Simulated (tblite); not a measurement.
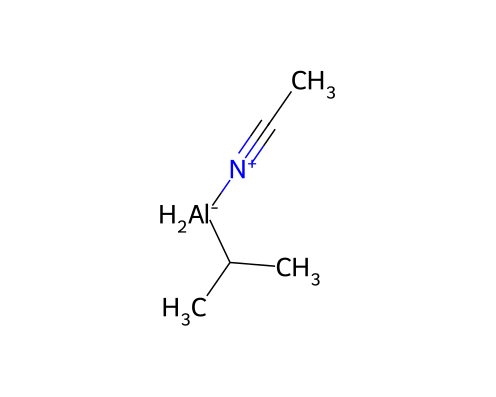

Figure made from data computed with tblite.

Skeletal drawing of a molecule.

> Give its SMILES.

CC#[N+][AlH2-][CH](C)C

> Give the formula, hydrogens included.

C5H12AlN.

> An optimisation with GFN2-xTB gave a structure of which point group?

C1. Other conformers may differ.

Cost: the GFN2-xTB harmonic vibrations run behind this (19 atoms in its input) took 1.2 s of wall time on one thread of Arm Neoverse N1, with a peak memory of 0.18 GiB. The host was shared with other jobs, which can slow a run.
